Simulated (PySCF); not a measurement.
Run report: Hf⁻, atomic calculation

Hf⁻, configuration 1s2 2s2 2p6 3s2 3p6 3d10 4s2 4p6 4d10 4f14 5s2 5p6 5d3 6s2, multiplicity 4. Computed at this level: unrestricted PBE, x2c-TZVPPall plus 1 even-tempered diffuse shell per l, spin-free X2C-1e, Gaussian nucleus (PySCF).

**The input**
```python
from pyscf import gto, scf, dft, mp, cc
import basis_set_exchange as bse
mol = gto.M(atom="Hf 0 0 0", charge=-1, spin=3, symmetry="D2h",
            basis=gto.basis.parse(bse.get_basis("x2c-TZVPPall", elements=["Hf"], fmt="nwchem", augment_diffuse=1)),
            nucmod="G")
mf = dft.UKS(mol, xc="PBE").sfx2c1e()
mf.irrep_nelec = {'Ag': (10, 10), 'B1g': (3, 2), 'B2g': (3, 2), 'B3g': (3, 2), 'Au': (1, 1), 'B1u': (6, 6), 'B2u': (6, 6), 'B3u': (6, 6)}
mf.kernel()
```

The script is an equivalent of what the driver set up; the driver started from orbitals of its own, so the log can be shorter than this script's would be, and it computed the properties (radii, ⟨L²⟩, response) afterwards. It held the occupations shell by shell, which the script's counts by irreducible representation don't always enforce.

**The program's output (extracts)**
```
damping factor = 0
level_shift factor = 0
DIIS = <class 'pyscf.scf.diis.CDIIS'>
diis_start_cycle = 1
diis_space = 10
diis_damp = 0
SCF conv_tol = 1e-09
SCF conv_tol_grad = None
number electrons alpha = 38  beta = 35
XC functionals = PBE
    J. P. Perdew, K. Burke, and M. Ernzerhof.,  Phys. Rev. Lett. 77, 3865 (1996)
    J. P. Perdew, K. Burke, and M. Ernzerhof.,  Phys. Rev. Lett. 78, 1396 (1997)
    J. P. Perdew, K. Burke, and M. Ernzerhof.,  Phys. Rev. Lett. 77, 3865 (1996)
    J. P. Perdew, K. Burke, and M. Ernzerhof.,  Phys. Rev. Lett. 78, 1396 (1997)
cycle= 1 E= -15078.5533647633  delta_E= -0.0411  |g|= 0.448  |ddm|= 1.13
cycle= 2 E= -15078.4740205021  delta_E= 0.0793  |g|= 0.732  |ddm|= 0.763
cycle= 3 E= -15078.5132908645  delta_E= -0.0393  |g|= 0.19  |ddm|= 1.62
cycle= 4 E= -15078.568060786  delta_E= -0.0548  |g|= 0.0982  |ddm|= 1.82
cycle= 5 E= -15078.5772298484  delta_E= -0.00917  |g|= 0.0393  |ddm|= 0.383
cycle= 6 E= -15078.5794567006  delta_E= -0.00223  |g|= 0.00781  |ddm|= 0.159
cycle= 7 E= -15078.5795403144  delta_E= -8.36e-05  |g|= 0.00158  |ddm|= 0.0217
cycle= 8 E= -15078.5795429725  delta_E= -2.66e-06  |g|= 0.000189  |ddm|= 0.004
cycle= 9 E= -15078.5795430251  delta_E= -5.26e-08  |g|= 1.63e-05  |ddm|= 0.00069
cycle= 10 E= -15078.5795430255  delta_E= -4.37e-10  |g|= 9.74e-07  |ddm|= 5.89e-05
converged SCF energy = -15078.5795430255  <S^2> = 3.7581009  2S+1 = 4.0040484
```

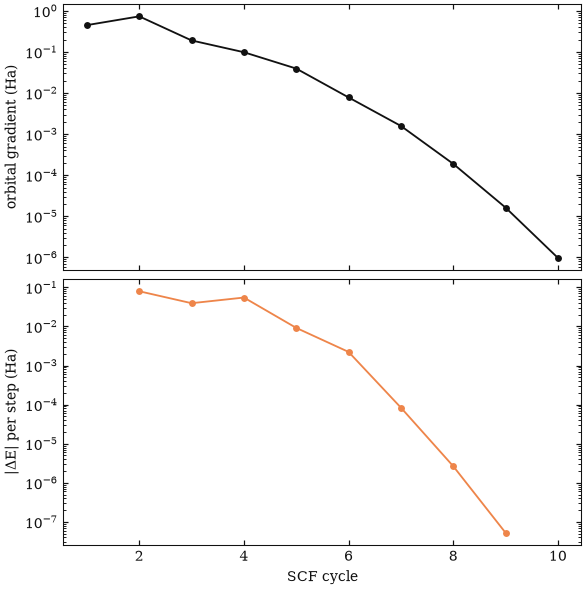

*Convergence: orbital gradient and change of the energy from step to step (the smallest changes aren't drawn) against the SCF cycle.*

The residual falls almost steadily, with no more than small rises or pauses. It goes from 0.45 to 9.7×10⁻⁷ in 10 steps.

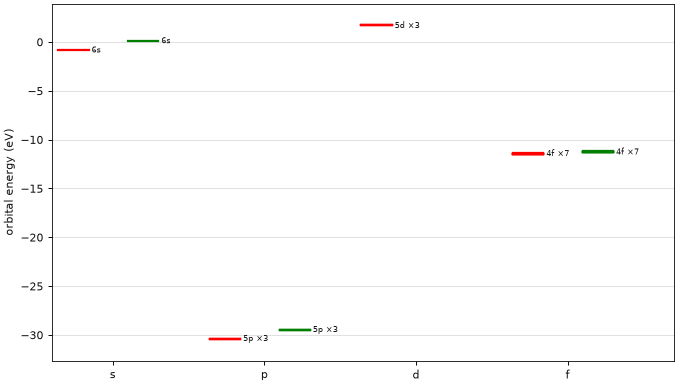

*Orbital energies of the mean field, from the top down to −30.4 eV, by angular momentum, α spin at the left of each column and β at the right; ×n counts the orbitals under one label.*

The highest filled orbital is 5d α at 1.69 eV, the lowest empty one p α at 1.69 eV. A filled level above zero isn't a property of the atom (see the remarks).

**Summary**

- outcome: converged; a filled orbital lies above zero
- total energy: −15078.5795 hartree
- ⟨S²⟩: 3.758
- ⟨L²⟩: 12.01
- SCF iterations: 10
- hardware: 1 CPU thread, shared host
- CPU time: 12 s (integrals apart)

**Remarks**

The highest filled orbital (5d, 1.69 eV) lies above zero. That is common for anions, where the functional's self-interaction leaves the outer electrons unbound; only the finite basis holds them, so such levels depend on it.
